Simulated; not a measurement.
# Run report: SnTe, geometry relaxation (part 1 of 2)

- system: SnTe (Fm-3m, 2 atoms in the cell)
- method: DFT, PBE, PAW with the program's default frozen-core files, scalar-relativistic, no spin polarisation

The structure was built on a prototype by a generator; it need not be a known phase. It belongs to a series of runs on one base structure; here: cell relaxed at zero pressure. Figures and captions count atoms from 1; the log counts them from 0 in places.

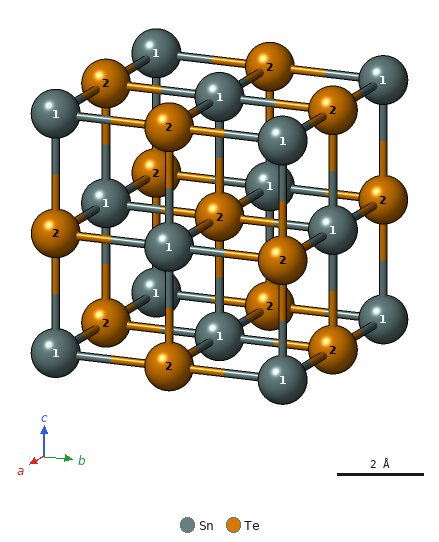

Figure 1. The structure as given in the input (ball-and-stick view of the cell 4 times as large as that of the calculation, set on its symmetry axes, seen slightly off an axis; atoms are numbered from 1 in the order of the input). Near neighbours in the crystal (not all of them lie inside the picture): Sn has 6 Te at 2.89 Å; Te has 6 Sn at 2.89 Å.

## Input
```yaml
crystal:
  lattice:
    - [0.0, 2.8916353749, 2.8916353749]
    - [2.8916353749, 0.0, 2.8916353749]
    - [2.8916353749, 2.8916353749, 0.0]
  atoms:
    - { symbol: Sn, position: [0.0, 0.0, 0.0] }
    - { symbol: Te, position: [0.5, 0.5, 0.5] }
kpoints:
  mp_grid: { grid: [12, 12, 12] }
scf:
  occupations: { method: fermi_dirac, width: 0.05 }
hamiltonian:
  xc: pbe
  pseudopotentials: { kind: paw }
output:
  forces: true
  stress: true
relax:
  f_tol: 0.005
  max_steps: 40
  cell: {}
```

Run on 1 thread of Intel Xeon (Granite Rapids), 64 GiB of memory available, shared host.

Run as:
```bash
dft run input.yaml --threads 1 --pin off --max-ram 3584MiB --backend cpu --events-out ev --progress --plain --runs-dir out
```

## Log
```
Engine: dft, x86_64-unknown-linux-gnu
Pseudopotentials: kind: paw
Pseudopotential: Sn, paw, valence charge 14, recommended cutoff 420 eV (normal), Sn.paw
Pseudopotential: Te, paw, valence charge 16, recommended cutoff 420 eV (normal), Te.paw
Functional definition: PBE
  parameter kappa = 0.804
  parameter beta = 0.06672455060314922
  exchange = pbe_x(kappa = kappa, mu = beta*pi^2/3)
  correlation = pbe_c(beta = beta)
Crystal: 2 atoms, lattice volume = 48.357 Å³
Basis set: ecut = 420 eV, 941 PW (Γ), exchange–correlation on 60×60×60 points (8 copies of the dense FFT grid, shifted against one another)
Bands: 19, of which v1, the nominal top of the filled ones, is band 15 counted from 1 (14 counted from 0)
Symmetry: 48 space group operations
Space group: Fm-3m (ITA 225), of the structure as read, at distance tolerance 3.6e-5 Å
k-points: 72 of 1728
Non-local potential: Sn, projectors of the file, l = 0: 2, l = 1: 2, l = 2: 2, l = 3: 2
Non-local potential: Te, projectors of the file, l = 0: 2, l = 1: 2, l = 2: 2, l = 3: 2
PAW form: soft (Blöchl's): semilocal exchange-correlation on the pseudo side does not see the compensation charge
PAW one-centre angular grid: Sn, 590 points (default); XC on 64 Gauss nodes
PAW one-centre angular grid: Te, 590 points (default); XC on 64 Gauss nodes
Initial density: superposition of atomic densities (neutral atoms: chi_scale 0, normalization atom), corrected by the library's trained network
Initial wavefunctions: pseudopotential atomic-orbital guess
Functional: x = pbe(κ = 0.804, μ = 0.2195149727645171), c = pbe(β = 0.06672455060314922)
SCF iter   1: F=—  HF=-13003.733044 eV  |F-HF|=—  |Δ(HF+E_count)|=         —  Δρ=1.12e-3  dr2=7.92e-4  ethr=1.77e-3  ⟨swp⟩=6.1  Hψ=7036  notcnv=0
preconditioner: auto → none  [insulator: Δε(μ)=0.163 eV  Ē_g=17.898 eV  σ=0.050 eV  W_gap=0.53  n_scr=14 (ndim 8)  ℏωp=23.9 eV  f_vac=0.000  D(μ)=0.53/eV (n_scr^D=0)  ε∞_Penn≈2.8]
SCF iter   2: F=—  HF=-13003.731734 eV  |F-HF|=—  |Δ(HF+E_count)|=   1.31e-3  Δρ=7.05e-4  dr2=1.28e-4  ethr=2.64e-6  ⟨swp⟩=2.1  Hψ=3043  notcnv=0
SCF iter   3: F=—  HF=-13003.731726 eV  |F-HF|=—  |Δ(HF+E_count)|=   7.82e-6  Δρ=3.03e-4  dr2=2.59e-5  ethr=4.26e-7  ⟨swp⟩=3.0  Hψ=2806  notcnv=0
SCF iter   4: F=—  HF=-13003.731748 eV  |F-HF|=—  |Δ(HF+E_count)|=   2.20e-5  Δρ=5.58e-5  dr2=1.25e-6  ethr=8.64e-8  ⟨swp⟩=2.0  Hψ=2452  notcnv=0
SCF iter   5: F=—  HF=-13003.731748 eV  |F-HF|=—  |Δ(HF+E_count)|=   7.53e-7  Δρ=2.56e-5  dr2=2.10e-7  ethr=4.17e-9  ⟨swp⟩=2.0  Hψ=2432  notcnv=0
SCF iter   6: F=-13003.731747 eV  HF=-13003.731748 eV  |F-HF|=6.86e-9  |Δ(HF+E_count)|=   1.48e-7  Δρ=3.58e-6  dr2=9.58e-9  ethr=3.33e-10  ⟨swp⟩=5.0  Hψ=4782  notcnv=0
SCF 1 converged in 6 iterations: F = -13003.731747 eV  dr2 = 9.58e-9
  greatest PAW one-centre occupation: 0.998 electrons in one spin orbital (limit 2), on the Te atom at site 1 (counted from 0), in its partial waves of l = 2
relax step   1: F+E_penalty+E_count = -13003.73174750 eV  Δ(F+E_penalty+E_count) = +0.000e0 eV  max|allowed force component| = 1.203e-29 eV/Å  Δτ_max = 0.0000 Å  P = +24.422 GPa  Ω = 48.357 Å³  (6 SCF iters, dr2 threshold 1.00e-7 eV, accepted)
Crystal: 2 atoms, lattice volume = 55.780 Å³
Basis set: ecut = 420 eV, 1067 PW (Γ), exchange–correlation on 60×60×60 points (8 copies of the dense FFT grid, shifted against one another)
Initial density: handed on by an earlier stage of this run
Initial wavefunctions: those handed on with the density
iter 1 solved again at ethr=7.79e-5 eV; its pass at ethr=3.10e-3 eV (dr2=2.34e-2 eV) is discarded
SCF iter   1: F=—  HF=-13004.486999 eV  |F-HF|=—  |Δ(HF+E_count)|=         —  Δρ=5.14e-3  dr2=2.32e-2  ethr=7.79e-5  ⟨swp⟩=1.0  Hψ=9875  notcnv=0
preconditioner: auto → none  [insulator: Δε(μ)=0.251 eV  Ē_g=17.247 eV  σ=0.050 eV  W_gap=0.83  n_scr=14 (ndim 8)  ℏωp=22.2 eV  f_vac=0.009  D(μ)=0.05/eV (n_scr^D=0)  ε∞_Penn≈2.7]
SCF iter   2: F=—  HF=-13004.483621 eV  |F-HF|=—  |Δ(HF+E_count)|=   3.38e-3  Δρ=1.91e-3  dr2=2.22e-3  ethr=7.74e-5  ⟨swp⟩=2.1  Hψ=1960  notcnv=0
SCF iter   3: F=—  HF=-13004.483945 eV  |F-HF|=—  |Δ(HF+E_count)|=   3.24e-4  Δρ=9.83e-4  dr2=4.74e-4  ethr=7.41e-6  ⟨swp⟩=2.3  Hψ=2457  notcnv=0
SCF iter   4: F=—  HF=-13004.484186 eV  |F-HF|=—  |Δ(HF+E_count)|=   2.41e-4  Δρ=9.70e-5  dr2=8.45e-6  ethr=1.58e-6  ⟨swp⟩=2.0  Hψ=1620  notcnv=0
SCF iter   5: F=—  HF=-13004.484190 eV  |F-HF|=—  |Δ(HF+E_count)|=   3.81e-6  Δρ=2.12e-5  dr2=1.01e-7  ethr=2.82e-8  ⟨swp⟩=2.0  Hψ=2094  notcnv=0
SCF iter   6: F=-13004.484190 eV  HF=-13004.484190 eV  |F-HF|=2.25e-9  |Δ(HF+E_count)|=   1.76e-7  Δρ=3.89e-6  dr2=5.39e-9  ethr=3.36e-10  ⟨swp⟩=3.0  Hψ=5002  notcnv=0
SCF 2 converged in 6 iterations: F = -13004.484190 eV  dr2 = 5.39e-9
relax step   2: F+E_penalty+E_count = -13004.48419016 eV  Δ(F+E_penalty+E_count) = -7.524e-1 eV  max|allowed force component| = 7.415e-29 eV/Å  Δτ_max = 0.0000 Å  P = +9.699 GPa  Ω = 55.780 Å³  energy of the carried Pulay correction = -2.105e-3 eV  (6 SCF iters, dr2 threshold 2.00e-7 eV, accepted)
Crystal: 2 atoms, lattice volume = 62.033 Å³
Basis set: ecut = 420 eV, 1243 PW (Γ), exchange–correlation on 60×60×60 points (8 copies of the dense FFT grid, shifted against one another)
iter 1 solved again at ethr=4.19e-5 eV; its pass at ethr=3.10e-3 eV (dr2=1.26e-2 eV) is discarded
SCF iter   1: F=—  HF=-13004.714876 eV  |F-HF|=—  |Δ(HF+E_count)|=         —  Δρ=3.14e-3  dr2=1.23e-2  ethr=4.19e-5  ⟨swp⟩=1.6  Hψ=9199  notcnv=0
preconditioner: auto → Kerker (q_TF=auto, 2.417 Å⁻¹)  [metal: Δε(μ)=0.109 eV  Ē_g=8.728 eV  σ=0.050 eV  W_gap=0.49  n_scr=14 (ndim 8)  ℏωp=14.9 eV  f_vac=0.015  D(μ)=0.04/eV (n_scr^D=0)]
SCF iter   2: F=—  HF=-13004.713308 eV  |F-HF|=—  |Δ(HF+E_count)|=   1.57e-3  Δρ=1.98e-3  dr2=5.02e-3  ethr=4.09e-5  ⟨swp⟩=1.0  Hψ=1368  notcnv=0
preconditioner: auto → none  [insulator: Δε(μ)=0.113 eV  Ē_g=8.720 eV  σ=0.050 eV  W_gap=0.51  n_scr=14 (ndim 8)  ℏωp=14.9 eV  f_vac=0.014  D(μ)=0.04/eV (n_scr^D=0)  ε∞_Penn≈3.9]
SCF iter   3: F=—  HF=-13004.712658 eV  |F-HF|=—  |Δ(HF+E_count)|=   6.50e-4  Δρ=2.57e-4  dr2=4.89e-5  ethr=1.67e-5  ⟨swp⟩=2.0  Hψ=1664  notcnv=0
SCF iter   4: F=—  HF=-13004.712681 eV  |F-HF|=—  |Δ(HF+E_count)|=   2.26e-5  Δρ=5.49e-5  dr2=2.83e-6  ethr=1.63e-7  ⟨swp⟩=2.0  Hψ=2460  notcnv=0
SCF iter   5: F=-13004.712682 eV  HF=-13004.712682 eV  |F-HF|=1.50e-7  |Δ(HF+E_count)|=   1.17e-6  Δρ=1.18e-5  dr2=8.09e-8  ethr=6.67e-10  ⟨swp⟩=5.2  Hψ=5290  notcnv=0
SCF 3 converged in 5 iterations: F = -13004.712682 eV  dr2 = 8.09e-8
relax step   3: F+E_penalty+E_count = -13004.71268185 eV  Δ(F+E_penalty+E_count) = -2.285e-1 eV  max|allowed force component| = 4.010e-30 eV/Å  Δτ_max = 0.0000 Å  P = +2.683 GPa  Ω = 62.033 Å³  energy of the carried Pulay correction = -3.660e-3 eV  (5 SCF iters, dr2 threshold 2.00e-7 eV, accepted)
Crystal: 2 atoms, lattice volume = 65.003 Å³
iter 1 solved again at ethr=8.54e-6 eV; its pass at ethr=3.10e-3 eV (dr2=2.56e-3 eV) is discarded
SCF iter   1: F=—  HF=-13004.740066 eV  |F-HF|=—  |Δ(HF+E_count)|=         —  Δρ=1.31e-3  dr2=2.43e-3  ethr=8.54e-6  ⟨swp⟩=2.0  Hψ=8912  notcnv=0
preconditioner: auto → Kerker (q_TF=auto, 2.398 Å⁻¹)  [metal: Δε(μ)=0.024 eV  Ē_g=8.496 eV  σ=0.050 eV  W_gap=0.12  n_scr=14 (ndim 8)  ℏωp=14.6 eV  f_vac=0.014  D(μ)=0.05/eV (n_scr^D=0)]
SCF iter   2: F=—  HF=-13004.739711 eV  |F-HF|=—  |Δ(HF+E_count)|=   3.55e-4  Δρ=8.18e-4  dr2=9.80e-4  ethr=8.11e-6  ⟨swp⟩=1.0  Hψ=1368  notcnv=0
SCF iter   3: F=—  HF=-13004.739544 eV  |F-HF|=—  |Δ(HF+E_count)|=   1.67e-4  Δρ=2.00e-4  dr2=5.08e-5  ethr=3.27e-6  ⟨swp⟩=2.0  Hψ=1636  notcnv=0
SCF iter   4: F=—  HF=-13004.739552 eV  |F-HF|=—  |Δ(HF+E_count)|=   8.07e-6  Δρ=7.53e-5  dr2=6.66e-6  ethr=1.69e-7  ⟨swp⟩=2.4  Hψ=1852  notcnv=0
SCF iter   5: F=—  HF=-13004.739557 eV  |F-HF|=—  |Δ(HF+E_count)|=   4.83e-6  Δρ=2.20e-5  dr2=2.85e-7  ethr=2.22e-8  ⟨swp⟩=2.1  Hψ=1782  notcnv=0
SCF iter   6: F=-13004.739557 eV  HF=-13004.739557 eV  |F-HF|=4.76e-8  |Δ(HF+E_count)|=   5.08e-7  Δρ=6.73e-6  dr2=3.13e-8  ethr=6.67e-10  ⟨swp⟩=4.9  Hψ=4692  notcnv=0
SCF 4 converged in 6 iterations: F = -13004.739557 eV  dr2 = 3.13e-8
relax step   4: F+E_penalty+E_count = -13004.73955714 eV  Δ(F+E_penalty+E_count) = -2.688e-2 eV  max|allowed force component| = 4.963e-30 eV/Å  Δτ_max = 0.0000 Å  P = +0.371 GPa  Ω = 65.003 Å³  energy of the carried Pulay correction = -4.340e-3 eV  (6 SCF iters, dr2 threshold 2.00e-7 eV, accepted)
Crystal: 2 atoms, lattice volume = 65.557 Å³
iter 1 solved again at ethr=3.46e-7 eV; its pass at ethr=3.10e-3 eV (dr2=1.04e-4 eV) is discarded
SCF iter   1: F=—  HF=-13004.740071 eV  |F-HF|=—  |Δ(HF+E_count)|=         —  Δρ=2.31e-4  dr2=7.68e-5  ethr=3.46e-7  ⟨swp⟩=3.0  Hψ=8528  notcnv=0
preconditioner: auto → Kerker (q_TF=auto, 2.395 Å⁻¹)  [metal: Δε(μ)=0.042 eV  Ē_g=8.449 eV  σ=0.050 eV  W_gap=0.21  n_scr=14 (ndim 8)  ℏωp=14.5 eV  f_vac=0.012  D(μ)=0.05/eV (n_scr^D=0)]
SCF iter   2: F=—  HF=-13004.740058 eV  |F-HF|=—  |Δ(HF+E_count)|=   1.37e-5  Δρ=1.42e-4  dr2=3.03e-5  ethr=2.56e-7  ⟨swp⟩=1.0  Hψ=1368  notcnv=0
SCF iter   3: F=—  HF=-13004.740052 eV  |F-HF|=—  |Δ(HF+E_count)|=   5.33e-6  Δρ=3.51e-5  dr2=1.62e-6  ethr=1.01e-7  ⟨swp⟩=2.0  Hψ=1631  notcnv=0
SCF iter   4: F=—  HF=-13004.740053 eV  |F-HF|=—  |Δ(HF+E_count)|=   3.82e-7  Δρ=1.37e-5  dr2=2.22e-7  ethr=5.42e-9  ⟨swp⟩=2.2  Hψ=1762  notcnv=0
SCF iter   5: F=-13004.740053 eV  HF=-13004.740053 eV  |F-HF|=1.63e-8  |Δ(HF+E_count)|=   1.54e-7  Δρ=3.86e-6  dr2=9.42e-9  ethr=6.67e-10  ⟨swp⟩=4.3  Hψ=4524  notcnv=0
SCF 5 converged in 5 iterations: F = -13004.740053 eV  dr2 = 9.42e-9
relax step   5: F+E_penalty+E_count = -13004.74005295 eV  Δ(F+E_penalty+E_count) = -4.958e-4 eV  max|allowed force component| = 4.733e-29 eV/Å  Δτ_max = 0.0000 Å  P = -0.011 GPa  Ω = 65.557 Å³  energy of the carried Pulay correction = -4.463e-3 eV  (5 SCF iters, dr2 threshold 2.00e-7 eV, accepted)
Basis set: ecut = 420 eV, 1243 PW (Γ), exchange–correlation on 64×64×64 points (8 copies of the dense FFT grid, shifted against one another)
Initial wavefunctions: pseudopotential atomic-orbital guess (no wavefunctions were taken with the density)
iter 1 solved again at ethr=2.17e-7 eV; its pass at ethr=3.10e-3 eV (dr2=6.51e-5 eV) is discarded
SCF iter   1: F=—  HF=-13004.745307 eV  |F-HF|=—  |Δ(HF+E_count)|=         —  Δρ=4.19e-4  dr2=6.59e-6  ethr=2.17e-7  ⟨swp⟩=3.2  Hψ=11022  notcnv=0
preconditioner: auto → Kerker (q_TF=auto, 2.395 Å⁻¹)  [metal: Δε(μ)=0.041 eV  Ē_g=8.447 eV  σ=0.050 eV  W_gap=0.20  n_scr=14 (ndim 8)  ℏωp=14.5 eV  f_vac=0.013  D(μ)=0.05/eV (n_scr^D=0)]
SCF iter   2: F=—  HF=-13004.746492 eV  |F-HF|=—  |Δ(HF+E_count)|=   1.18e-3  Δρ=2.16e-4  dr2=1.72e-6  ethr=2.20e-8  ⟨swp⟩=3.0  Hψ=2126  notcnv=0
SCF iter   3: F=—  HF=-13004.746895 eV  |F-HF|=—  |Δ(HF+E_count)|=   4.03e-4  Δρ=2.88e-5  dr2=7.07e-8  ethr=5.75e-9  ⟨swp⟩=2.0  Hψ=1733  notcnv=0
SCF iter   4: F=—  HF=-13004.746900 eV  |F-HF|=—  |Δ(HF+E_count)|=   5.20e-6  Δρ=3.33e-6  dr2=2.03e-9  ethr=2.36e-10  ⟨swp⟩=3.0  Hψ=2558  notcnv=0
SCF iter   5: F=—  HF=-13004.746900 eV  |F-HF|=—  |Δ(HF+E_count)|=   8.60e-8  Δρ=5.30e-7  dr2=1.88e-10  ethr=6.75e-12  ⟨swp⟩=2.0  Hψ=2449  notcnv=0
SCF iter   6: F=—  HF=-13004.746900 eV  |F-HF|=—  |Δ(HF+E_count)|=  5.68e-10  Δρ=1.86e-7  dr2=3.84e-11  ethr=1.00e-12  ⟨swp⟩=6.8  Hψ=6112  notcnv=0
SCF iter   7: F=-13004.746900 eV  HF=-13004.746900 eV  |F-HF|=0.00e0  |Δ(HF+E_count)|=  5.09e-11  Δρ=7.62e-8  dr2=5.20e-12  ethr=1.00e-12  ⟨swp⟩=6.4  Hψ=5575  notcnv=0
SCF 6 converged in 7 iterations: F = -13004.746900 eV  dr2 = 5.20e-12
```

The run behind this (2 atoms in its input) needed 17 s of wall time on one thread of Intel Xeon 6975P-C (Granite Rapids). The machine was shared, so the time is rough. The program was a development build.
